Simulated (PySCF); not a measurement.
# Geometry relaxation of C$_{2}$H$_{3}$F$_{2}$O (charge −1) (part 1 of 2)

C$_{2}$H$_{3}$F$_{2}$O, charge −1, computed with MP2/3-21G, RHF (PySCF 2.14.0).

The geometry comes from this level: GFN2-xTB. Figures and captions count atoms from 1; the log counts them from 0 in places.

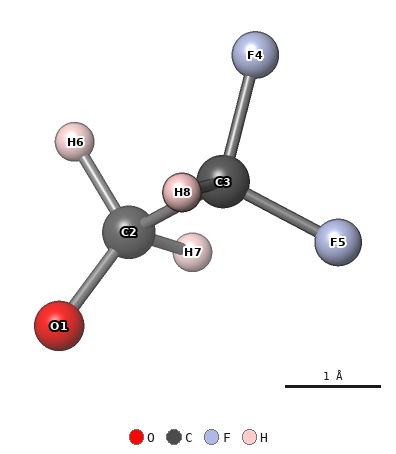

Fig. 1: The input geometry (ball-and-stick view, seen at a tilt; atoms are numbered from 1 in the order of the input).

**Input file (calc.py)**
```python
from pyscf import gto, scf, mp
from pyscf.geomopt.geometric_solver import kernel as optimise

system = gto.M(
    atom='''
O     -2.826067    -0.027666     2.004565
C     -0.458070     0.316472     1.503353
C      0.257891    -0.349127    -1.309996
F      2.747322    -1.085874    -1.621007
F      0.005877     1.642512    -2.944836
H      0.921525    -0.926457     2.624206
H      0.285972     2.318770     1.772431
H     -0.934432    -1.888630    -2.028697
''',
    spin=0,
    basis='3-21g',
    unit='bohr',
    charge=-1,
    max_memory=1860,
    verbose=3,
)

calc0 = scf.RHF(system)
calc0.conv_tol = 1e-10
calc0.kernel()
if not calc0.converged:
    calc0 = calc0.newton().run(calc0.mo_coeff, calc0.mo_occ)
pt = mp.MP2(calc0, frozen=5).run()
converged, mol_eq = optimise(pt, maxsteps=60, convergence_set='GAU_TIGHT')
print('converged:', converged)
print(mol_eq.tostring())

calc0.reset(mol_eq)
system = mol_eq
calc0.kernel()
if not calc0.converged:
    calc0 = calc0.newton().run(calc0.mo_coeff, calc0.mo_occ)
pt = mp.MP2(calc0, frozen=5).run()
e_tot = pt.e_tot
print('E = %.10f Eh' % e_tot)
```

Hardware: 1 thread of Arm Neoverse V2, 24 GiB of memory available, shared host.

Command:
```bash
OMP_NUM_THREADS=1 python calc.py
```

**Log**
```
converged SCF energy = -349.224320208092
E(RMP2) = -349.74894446713  E_corr = -0.524624259037559
E(SCS-RMP2) = -349.739477224428  E_corr = -0.515157016336278

#|     Arguments passed to driver run_optimizer():      |#
convergence_set           GAU_TIGHT
customengine              <pyscf.geomopt.geometric_solver.PySCFEngine object>
maxiter                   60
----------------------------------------------------------
Custom engine selected.
Bonds will be generated from interatomic distances less than 1.20 times sum of covalent radii
24 internal coordinates being used (instead of 24 Cartesians)
Internal coordinate system (atoms numbered from 1):
Distance 1-2
Distance 2-3
Distance 2-6
Distance 2-7
Distance 3-4
Distance 3-5
Distance 3-8
Angle 1-2-3
Angle 1-2-6
Angle 1-2-7
Angle 3-2-6
Angle 3-2-7
Angle 6-2-7
Angle 2-3-4
Angle 2-3-5
Angle 2-3-8
Angle 4-3-5
Angle 4-3-8
Angle 5-3-8
Dihedral 1-2-3-4
Dihedral 1-2-3-5
Dihedral 1-2-3-8
Dihedral 6-2-3-4
Dihedral 6-2-3-5
Dihedral 6-2-3-8
Dihedral 7-2-3-4
Dihedral 7-2-3-5
Dihedral 7-2-3-8
Translation-X 1-8
Translation-Y 1-8
Translation-Z 1-8
Rotation-A 1-8
Rotation-B 1-8
Rotation-C 1-8
<class 'geometric.internal.Distance'> : 7
<class 'geometric.internal.Angle'> : 12
<class 'geometric.internal.Dihedral'> : 9
<class 'geometric.internal.TranslationX'> : 1
<class 'geometric.internal.TranslationY'> : 1
<class 'geometric.internal.TranslationZ'> : 1
<class 'geometric.internal.RotationA'> : 1
<class 'geometric.internal.RotationB'> : 1
<class 'geometric.internal.RotationC'> : 1
> ===== Optimization Info: ====
> Job type: Energy minimization
> Maximum number of optimization cycles: 60
> Initial / maximum trust radius (Angstrom): 0.100 / 0.300
> Convergence Criteria:
> Will converge when all 5 criteria are reached:
>  |Delta-E| < 1.00e-06
>  RMS-Grad  < 1.00e-05
>  Max-Grad  < 1.50e-05
>  RMS-Disp  < 4.00e-05
>  Max-Disp  < 6.00e-05
> === End Optimization Info ===

Geometry optimization cycle 1
Cartesian coordinates (Angstrom)
 Atom        New coordinates             dX        dY        dZ
   O  -1.495490  -0.014640   1.060770    0.000000  0.000000  0.000000
   C  -0.242400   0.167470   0.795540    0.000000  0.000000  0.000000
   C   0.136470  -0.184750  -0.693220   -0.000000  0.000000  0.000000
   F   1.453820  -0.574620  -0.857800    0.000000  0.000000  0.000000
   F   0.003110   0.869180  -1.558340    0.000000 -0.000000  0.000000
   H   0.487650  -0.490260   1.388670    0.000000  0.000000  0.000000
   H   0.151330   1.227040   0.937930    0.000000  0.000000 -0.000000
   H  -0.494480  -0.999420  -1.073540    0.000000  0.000000  0.000000
converged SCF energy = -349.224320208093
E(RMP2_Scanner) = -349.748944485774  E_corr = -0.524624277681219
E(SCS-RMP2_Scanner) = -349.739477241088  E_corr = -0.515157032995282
--------------- RMP2_Scanner gradients ---------------
         x                y                z
0 O     0.0614810683     0.0071189077    -0.0072622751
1 C    -0.0224147200     0.0023885707    -0.0004543583
2 C     0.0092424375     0.0178670710    -0.0127088412
3 F    -0.0363032644     0.0129216294    -0.0015331468
4 F     0.0119395060    -0.0360921222     0.0227495629
5 H    -0.0139628225    -0.0023919530     0.0041316680
6 H    -0.0149912570    -0.0020052535     0.0048907216
7 H     0.0050090520     0.0001931498    -0.0098133311
----------------------------------------------
cycle 1: E = -349.748944486  dE = -349.749  norm(grad) = 0.0948667
Step    0 : Gradient = 3.354e-02/6.232e-02 (rms/max) Energy = -349.7489444858
Hessian Eigenvalues: 2.30000e-02 5.00000e-02 5.00000e-02 ... 4.84405e-01 5.09706e-01 6.89640e-01

Geometry optimization cycle 2
Cartesian coordinates (Angstrom)
 Atom        New coordinates             dX        dY        dZ
   O  -1.579256  -0.011647   1.032808   -0.083766  0.002994 -0.027962
   C  -0.268614   0.149962   0.797671   -0.026214 -0.017507  0.002131
   C   0.152784  -0.177463  -0.685429    0.016314  0.007287  0.007791
   F   1.514281  -0.578679  -0.813953    0.060461 -0.004059  0.043847
   F  -0.049382   0.924470  -1.549740   -0.052492  0.055290  0.008600
   H   0.524189  -0.500020   1.335311    0.036539 -0.009760 -0.053359
   H   0.213353   1.191888   0.877382    0.062024 -0.035152 -0.060548
   H  -0.507346  -0.998512  -0.994040   -0.012866  0.000908  0.079500
converged SCF energy = -349.223993679735
E(RMP2_Scanner) = -349.75721059577  E_corr = -0.53321691603543
E(SCS-RMP2_Scanner) = -349.747418580675  E_corr = -0.523424900940476
--------------- RMP2_Scanner gradients ---------------
         x                y                z
0 O     0.0015173613     0.0013553146    -0.0014088871
1 C    -0.0152407760    -0.0049964840     0.0079480735
2 C     0.0107888202     0.0090483055    -0.0065186109
3 F     0.0018951411    -0.0043973058     0.0036448548
4 F    -0.0037824043     0.0011215722     0.0027989494
5 H     0.0058634470    -0.0010416657    -0.0036846240
6 H     0.0019120577    -0.0005435571    -0.0071827311
7 H    -0.0029536469    -0.0005461798     0.0044029754
----------------------------------------------
cycle 2: E = -349.757210596  dE = -0.00826611  norm(grad) = 0.0275665
Step    1 : Displace = 7.087e-02/9.353e-02 (rms/max) Trust = 1.000e-01 (=) Grad = 9.746e-03/1.790e-02 (rms/max) E (change) = -349.7572105958 (-8.266e-03) Quality = 0.746
Hessian Eigenvalues: 2.27266e-02 5.00000e-02 5.00000e-02 ... 4.78473e-01 4.97603e-01 6.56540e-01

Geometry optimization cycle 3
Cartesian coordinates (Angstrom)
 Atom        New coordinates             dX        dY        dZ
   O  -1.574245  -0.003001   1.036287    0.005011  0.008645  0.003479
   C  -0.259617   0.158897   0.796642    0.008997  0.008934 -0.001029
   C   0.145604  -0.188081  -0.692945   -0.007180 -0.010617 -0.007517
   F   1.512156  -0.565640  -0.844708   -0.002125  0.013039 -0.030755
   F  -0.047832   0.904744  -1.576493    0.001550 -0.019726 -0.026753
   H   0.504107  -0.491844   1.366759   -0.020082  0.008176  0.031448
   H   0.219114   1.197556   0.933957    0.005761  0.005668  0.056574
   H  -0.499277  -1.012631  -1.019488    0.008069 -0.014119 -0.025448
converged SCF energy = -349.226115287286
E(RMP2_Scanner) = -349.758409577561  E_corr = -0.532294290275104
E(SCS-RMP2_Scanner) = -349.748758417197  E_corr = -0.522643129911261
--------------- RMP2_Scanner gradients ---------------
         x                y                z
0 O     0.0013359158    -0.0001324280     0.0015344694
1 C    -0.0058328141    -0.0009228428     0.0000279371
2 C     0.0020521784    -0.0006164425    -0.0048002598
3 F     0.0011520265    -0.0008808568     0.0003803643
4 F     0.0001555803     0.0005413425     0.0002029423
5 H     0.0015836837     0.0009568474     0.0013118506
6 H     0.0009968200     0.0015207717     0.0017114979
7 H    -0.0014433907    -0.0004663914    -0.0003688018
----------------------------------------------
cycle 3: E = -349.758409578  dE = -0.00119898  norm(grad) = 0.00911527
Step    2 : Displace = 3.232e-02/5.733e-02 (rms/max) Trust = 1.000e-01 (=) Grad = 3.223e-03/5.905e-03 (rms/max) E (change) = -349.7584095776 (-1.199e-03) Quality = 0.938
Hessian Eigenvalues: 2.14058e-02 5.00000e-02 5.00000e-02 ... 4.75370e-01 4.97567e-01 6.57057e-01

Geometry optimization cycle 4
Cartesian coordinates (Angstrom)
 Atom        New coordinates             dX        dY        dZ
   O  -1.573547   0.007280   1.020594    0.000699  0.010281 -0.015693
   C  -0.253688   0.159614   0.797867    0.005930  0.000718  0.001225
   C   0.143231  -0.187132  -0.684049   -0.002373  0.000949  0.008897
   F   1.510651  -0.551217  -0.846653   -0.001506  0.014424 -0.001945
   F  -0.059237   0.899457  -1.573176   -0.011405 -0.005287  0.003317
   H   0.495950  -0.505018   1.365557   -0.008157 -0.013174 -0.001202
   H   0.228520   1.193671   0.929952    0.009406 -0.003885 -0.004004
   H  -0.491872  -1.016656  -1.010083    0.007405 -0.004025  0.009405
converged SCF energy = -349.226970987362
E(RMP2_Scanner) = -349.758627410647  E_corr = -0.531656423285006
E(SCS-RMP2_Scanner) = -349.748963070318  E_corr = -0.521992082955445
--------------- RMP2_Scanner gradients ---------------
         x                y                z
0 O     0.0025259687    -0.0004558068    -0.0002225965
1 C    -0.0036897685    -0.0000664813     0.0026888019
2 C     0.0004256416    -0.0006606272    -0.0011960947
3 F    -0.0008315147    -0.0000054870    -0.0001992991
4 F     0.0010974275    -0.0002377749    -0.0003123574
5 H     0.0006883514     0.0001105581     0.0000516573
6 H     0.0000415118     0.0009800694    -0.0001094090
7 H    -0.0002576176     0.0003355497    -0.0007007025
----------------------------------------------
cycle 4: E = -349.758627411  dE = -0.000217833  norm(grad) = 0.00581008
Step    3 : Displace = 1.313e-02/1.883e-02 (rms/max) Trust = 1.414e-01 (+) Grad = 2.054e-03/4.566e-03 (rms/max) E (change) = -349.7586274106 (-2.178e-04) Quality = 1.361
Hessian Eigenvalues: 1.15785e-02 5.00000e-02 5.00000e-02 ... 4.94104e-01 5.00849e-01 6.71060e-01

Geometry optimization cycle 5
Cartesian coordinates (Angstrom)
 Atom        New coordinates             dX        dY        dZ
   O  -1.575797   0.033834   0.997211   -0.002250  0.026554 -0.023383
   C  -0.245651   0.158883   0.792953    0.008037 -0.000732 -0.004915
   C   0.143549  -0.187372  -0.676607    0.000319 -0.000241  0.007441
   F   1.516768  -0.525408  -0.851041    0.006117  0.025808 -0.004388
   F  -0.088783   0.892350  -1.568018   -0.029547 -0.007107  0.005158
   H   0.477579  -0.524189   1.366473   -0.018372 -0.019172  0.000916
   H   0.249705   1.180693   0.932363    0.021184 -0.012978  0.002410
   H  -0.477360  -1.028790  -0.993323    0.014512 -0.012133  0.016760
converged SCF energy = -349.227632650688
E(RMP2_Scanner) = -349.758826497383  E_corr = -0.531193846695034
E(SCS-RMP2_Scanner) = -349.749134706028  E_corr = -0.5215020553399
--------------- RMP2_Scanner gradients ---------------
         x                y                z
0 O     0.0018392331    -0.0002825230    -0.0005513243
1 C    -0.0000191322    -0.0003839853     0.0017566165
2 C    -0.0002943996    -0.0008298839     0.0014041620
3 F    -0.0008931805     0.0000349074    -0.0002420172
4 F     0.0007741658     0.0003784312    -0.0008245760
5 H    -0.0004083215     0.0002247825    -0.0005603008
6 H    -0.0011223109    -0.0001398448    -0.0009756446
7 H     0.0001239458     0.0009981160    -0.0000069157
----------------------------------------------
cycle 5: E = -349.758826497  dE = -0.000199087  norm(grad) = 0.00397505
Step    4 : Displace = 2.511e-02/3.550e-02 (rms/max) Trust = 2.000e-01 (+) Grad = 1.405e-03/1.941e-03 (rms/max) E (change) = -349.7588264974 (-1.991e-04) Quality = 1.423
Hessian Eigenvalues: 5.38423e-03 5.00000e-02 5.00000e-02 ... 4.93318e-01 5.06027e-01 6.52044e-01

Geometry optimization cycle 6
Cartesian coordinates (Angstrom)
 Atom        New coordinates             dX        dY        dZ
   O  -1.581038   0.069470   0.974403   -0.005241  0.035636 -0.022808
   C  -0.239846   0.159914   0.787749    0.005805  0.001031 -0.005204
   C   0.143706  -0.188901  -0.671722    0.000156 -0.001529  0.004886
   F   1.525032  -0.492055  -0.855659    0.008265  0.033353 -0.004618
   F  -0.126227   0.880746  -1.564132   -0.037444 -0.011604  0.003886
   H   0.454863  -0.546149   1.366659   -0.022715 -0.021960  0.000186
   H   0.279997   1.165063   0.943082    0.030292 -0.015630  0.010719
   H  -0.456478  -1.048087  -0.980371    0.020881 -0.019297  0.012953
converged SCF energy = -349.227910292301
E(RMP2_Scanner) = -349.75895362492  E_corr = -0.531043332619617
E(SCS-RMP2_Scanner) = -349.749246470377  E_corr = -0.521336178076712
--------------- RMP2_Scanner gradients ---------------
         x                y                z
0 O    -0.0007844344    -0.0003879941    -0.0004266808
1 C     0.0032586405     0.0000834333    -0.0001619191
2 C    -0.0003587909    -0.0009667600     0.0026830384
3 F    -0.0004108337    -0.0000175637    -0.0002469895
4 F     0.0001830678     0.0007232417    -0.0005954800
5 H    -0.0006817221     0.0003241855    -0.0007802869
6 H    -0.0011463547    -0.0005117913    -0.0006833721
7 H    -0.0000595724     0.0007532487     0.0002116900
----------------------------------------------
cycle 6: E = -349.758953625  dE = -0.000127128  norm(grad) = 0.00498404
Step    5 : Displace = 3.145e-02/4.278e-02 (rms/max) Trust = 2.828e-01 (+) Grad = 1.762e-03/3.264e-03 (rms/max) E (change) = -349.7589536249 (-1.271e-04) Quality = 1.251
Hessian Eigenvalues: 3.90978e-03 5.00000e-02 5.00000e-02 ... 4.93405e-01 5.01863e-01 6.68159e-01

Geometry optimization cycle 7
Cartesian coordinates (Angstrom)
 Atom        New coordinates             dX        dY        dZ
   O  -1.584076   0.090295   0.970301   -0.003038  0.020825 -0.004102
   C  -0.240114   0.159825   0.786635   -0.000267 -0.000089 -0.001114
   C   0.143253  -0.189282  -0.672856   -0.000452 -0.000381 -0.001135
   F   1.529260  -0.473383  -0.856569    0.004228  0.018672 -0.000910
   F  -0.144701   0.873572  -1.565960   -0.018474 -0.007174 -0.001828
   H   0.442774  -0.557457   1.368639   -0.012090 -0.011308  0.001979
   H   0.296687   1.155809   0.949477    0.016690 -0.009254  0.006395
   H  -0.443075  -1.059378  -0.979657    0.013403 -0.011291  0.000714
converged SCF energy = -349.227851242011
E(RMP2_Scanner) = -349.759010514828  E_corr = -0.531159272817038
E(SCS-RMP2_Scanner) = -349.749307455942  E_corr = -0.521456213931606
--------------- RMP2_Scanner gradients ---------------
         x                y                z
0 O    -0.0020460358    -0.0001820049    -0.0000756766
1 C     0.0036385591    -0.0001475095    -0.0008217580
2 C    -0.0002572474    -0.0002207558     0.0015039578
3 F    -0.0000841275    -0.0001274499    -0.0001913123
4 F    -0.0000286615     0.0005256861    -0.0003591981
5 H    -0.0003421467     0.0002672244    -0.0000526418
6 H    -0.0007699856    -0.0004231398    -0.0002629872
7 H    -0.0001103547     0.0003079494     0.0002596163
----------------------------------------------
cycle 7: E = -349.759010515  dE = -5.68899e-05  norm(grad) = 0.00471285
Step    6 : Displace = 1.665e-02/2.161e-02 (rms/max) Trust = 3.000e-01 (+) Grad = 1.666e-03/3.733e-03 (rms/max) E (change) = -349.7590105148 (-5.689e-05) Quality = 1.449
Hessian Eigenvalues: 3.27966e-03 5.00000e-02 5.00000e-02 ... 4.89144e-01 4.95508e-01 7.17870e-01

Geometry optimization cycle 8
Cartesian coordinates (Angstrom)
 Atom        New coordinates             dX        dY        dZ
   O  -1.586103   0.109357   0.973822   -0.002027  0.019062  0.003521
   C  -0.243756   0.160959   0.786569   -0.003642  0.001134 -0.000066
   C   0.141961  -0.190003  -0.675349   -0.001293 -0.000721 -0.002493
   F   1.532815  -0.455650  -0.852650    0.003555  0.017733  0.003918
   F  -0.159319   0.865859  -1.569427   -0.014618 -0.007713 -0.003467
   H   0.432225  -0.568381   1.365186   -0.010549 -0.010924 -0.003453
   H   0.312071   1.148196   0.955354    0.015384 -0.007613  0.005877
   H  -0.429884  -1.070336  -0.983495    0.013190 -0.010957 -0.003838
converged SCF energy = -349.227723373482
E(RMP2_Scanner) = -349.759053729505  E_corr = -0.531330356022846
E(SCS-RMP2_Scanner) = -349.749355262153  E_corr = -0.521631888670849
--------------- RMP2_Scanner gradients ---------------
         x                y                z
0 O    -0.0019638370    -0.0002046064     0.0001346118
1 C     0.0021667466     0.0004001846    -0.0006521352
2 C    -0.0001689188     0.0001043242    -0.0003146459
3 F     0.0002498690    -0.0001151585    -0.0000505129
4 F    -0.0000282988    -0.0001050174     0.0004165853
5 H    -0.0000101522     0.0000973855     0.0001008701
6 H    -0.0000465216    -0.0000105578     0.0003109690
7 H    -0.0001988872    -0.0001665542     0.0000542579
----------------------------------------------
cycle 8: E = -349.75905373  dE = -4.32147e-05  norm(grad) = 0.00312856
Step    7 : Displace = 1.545e-02/1.978e-02 (rms/max) Trust = 3.000e-01 (=) Grad = 1.106e-03/2.298e-03 (rms/max) E (change) = -349.7590537295 (-4.321e-05) Quality = 1.238
Hessian Eigenvalues: 3.18710e-03 5.00000e-02 5.00000e-02 ... 4.94684e-01 4.96770e-01 6.94483e-01

Geometry optimization cycle 9
Cartesian coordinates (Angstrom)
 Atom        New coordinates             dX        dY        dZ
   O  -1.585833   0.116203   0.979079    0.000271  0.006846  0.005258
   C  -0.246447   0.160227   0.787259   -0.002691 -0.000731  0.000690
   C   0.141099  -0.189671  -0.676482   -0.000862  0.000332 -0.001133
   F   1.533459  -0.449087  -0.849298    0.000644  0.006563  0.003352
   F  -0.162808   0.863423  -1.572534   -0.003489 -0.002435 -0.003107
   H   0.428815  -0.572604   1.364024   -0.003410 -0.004223 -0.001162
   H   0.316504   1.144715   0.954668    0.004433 -0.003480 -0.000686
   H  -0.424780  -1.073207  -0.986706    0.005105 -0.002871 -0.003211
converged SCF energy = -349.227677252259
E(RMP2_Scanner) = -349.759065692637  E_corr = -0.531388440377527
E(SCS-RMP2_Scanner) = -349.749365748677  E_corr = -0.521688496417562
--------------- RMP2_Scanner gradients ---------------
         x                y                z
0 O    -0.0008324818     0.0000202891     0.0001431795
1 C     0.0006696792    -0.0000922871    -0.0002239869
2 C    -0.0001047947     0.0005697817    -0.0006638807
3 F     0.0001689786    -0.0001085935    -0.0000415905
4 F     0.0000428225    -0.0002831523     0.0002722174
5 H     0.0000876034     0.0000453234     0.0002895670
6 H     0.0000219711    -0.0000138579     0.0001487795
7 H    -0.0000537784    -0.0001375034     0.0000757147
```

The PySCF run behind this (8 atoms in its input) took 14 s on one thread of Arm Neoverse V2. The machine was shared with other jobs.
